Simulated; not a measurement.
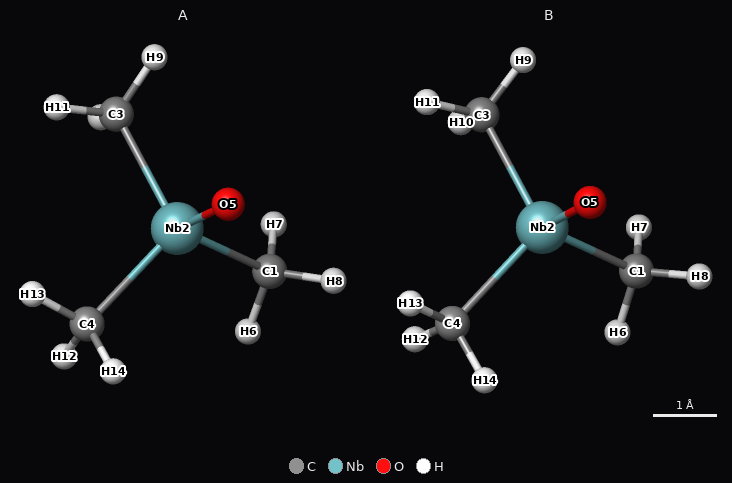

Two geometries of C3H9NbO, drawn at one scale. One is the start of a relaxation, the other its converged end. A ball-and-stick model, seen at a tilt.

Theory: RKS PBE0-D4/def2-TZVP. Settings: force threshold 0.005 eV/Å; at most 150 steps.

Question: Which geometry has the lower energy?

Answer: Structure B is the relaxed one. The start comes from PBE-D4/def2-SVP. The energy falls by 0.058 eV in 20 accepted moves (27 points after the start). Largest force component: 0.78 eV/Å at the start, 0.0021 eV/Å at the end. The line search rejected the trial steps at points 9, 10, 13, 16, 22, 25, 26 of the run, counted from 0. The forces were under the threshold at step 4 (counted from 0), but the run went on from there. H14 moves most after the best rigid fit: 0.42 Å. Largest moves by element: H 0.42 Å, O 0.07 Å, C 0.07 Å, Nb 0.03 Å. Some distances before and after: Nb2–O5 1.709 → 1.689 Å, C1–H8 1.108 → 1.090 Å, C3–H10 1.114 → 1.097 Å, C1–H6 1.115 → 1.099 Å. Among the angles between lasting bonds that change: Nb2–C4–H14 112.7° → 110.4°, Nb2–C4–H13 109.2° → 111.4°. Among other motions, groups turn about Nb2–C4 by about 25°. Cost: 2 min on 4 threads of Arm Neoverse V1, with other jobs on the host.
